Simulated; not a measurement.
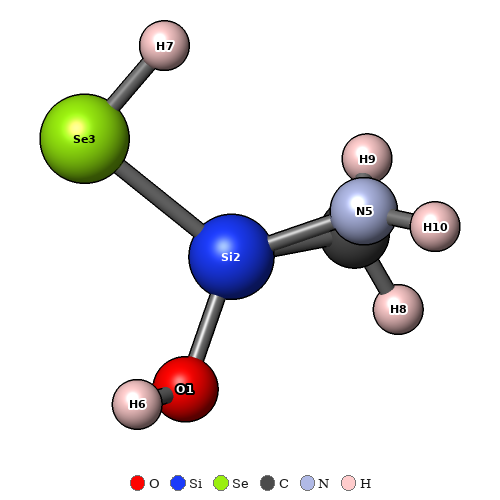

The system is CH5NOSeSi, SMILES O[Si]1([SeH])CN1; the picture shows the reference structure. Coordinates scanned: (1) dihedral C4–Si2–Se3–H7; (2) dihedral H6–O1–Si2–C4. Nothing is relaxed (all other coordinates rigid). The scan uses an 8 × 8 grid. Points are written as (first, second). Energies: kcal/mol, counted from the lowest grid point. Level of theory: RKS PBE0-D4/def2-SVP.

Its coordinates:

| atom | x (Å) | y (Å) | z (Å) |
| --- | --- | --- | --- |
| O | -1.9810 | -0.5488 | 0.1447 |
| Si | -0.4942 | 0.1713 | 0.0312 |
| Se | -0.7683 | 2.3854 | 0.4275 |
| C | 0.7844 | -0.6858 | -0.9614 |
| N | 0.9625 | -0.5275 | 0.5166 |
| H | -2.5497 | -0.2500 | 0.8614 |
| H | 0.6491 | 2.5150 | 0.7936 |
| H | 0.5408 | -1.6964 | -1.3292 |
| H | 1.5410 | -0.1901 | -1.5882 |
| H | 1.3985 | -1.2244 | 1.1068 |

Range: dihedral C4–Si2–Se3–H7 from −180 to 135°; dihedral H6–O1–Si2–C4 from −180 to 135°.

What will the energy surface look like?

Answer. The lowest grid point is at (−45°, −180°). The bottom of the well lies between grid points, at about (−50°, 165°), about 0.17 kcal/mol lower on the interpolated surface. Higher local minima lie near (−45°, 0°) (0.44 kcal/mol above the lowest at that grid point); (135°, 0°) (0.44 kcal/mol above the lowest at that grid point); (135°, 135°) (0.56 kcal/mol above the lowest at that grid point). The highest grid point, (45°, −45°), lies 5.77 kcal/mol above the lowest. On the interpolated surface the easiest way out of the lowest well to the well at (−45°, 0°) passes a barrier of about 1.5 kcal/mol, counted from the interpolated bottom of the well. Round the minimum the valley is somewhat tilted: raising dihedral C4–Si2–Se3–H7 shifts the best value of dihedral H6–O1–Si2–C4 downwards (coupling k₁₂/√(k₁₁k₂₂) about 0.2).

```csv
"dihedral H6–O1–Si2–C4 ↓, dihedral C4–Si2–Se3–H7 →",−180,−135,−90,−45,0,45,90,135
135,3.24,4.77,2.67,0.14,2.41,4.67,1.98,0.56
90,3.08,5.26,4.24,1.34,2.50,5.18,3.36,1.36
45,2.25,4.02,3.22,1.09,2.06,4.05,2.53,0.89
0,2.32,4.04,2.44,0.44,2.41,4.33,2.04,0.44
−45,3.09,5.33,3.88,1.10,3.01,5.77,3.55,1.46
−90,2.99,4.88,4.51,1.85,2.54,5.22,4.22,2.56
−135,2.79,3.23,2.78,1.37,1.96,3.34,2.57,2.52
−180,3.15,3.24,1.29,0.00,2.09,3.16,0.90,0.88
```

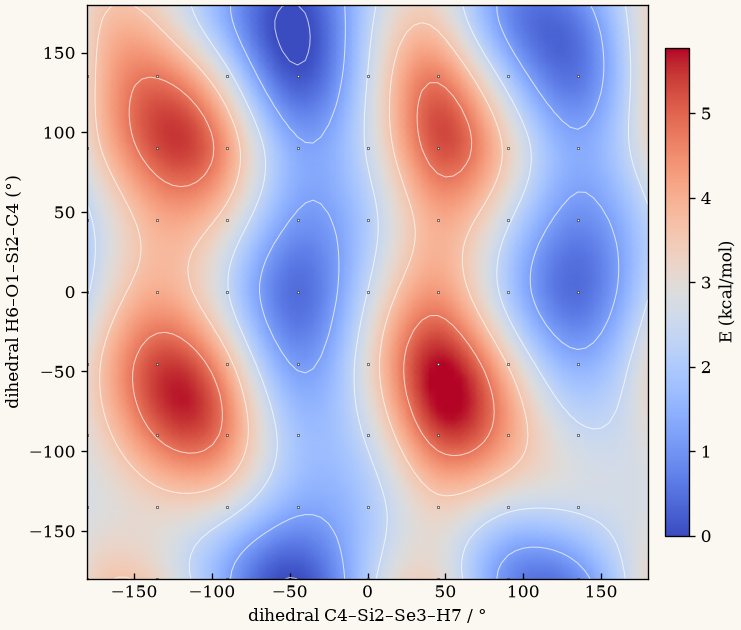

In the figure: a smooth colour map with a few white contour lines, dots at the grid points. Between grid points the surface is interpolated.

Each point was launched as `dft run input.yaml --threads 1 --pin off --max-ram 2560MiB --backend cpu --events-out ev --progress --plain --runs-dir out`. The whole map (64 points run) took 9.5 min on 1 thread of Arm Neoverse V2 (shared host).
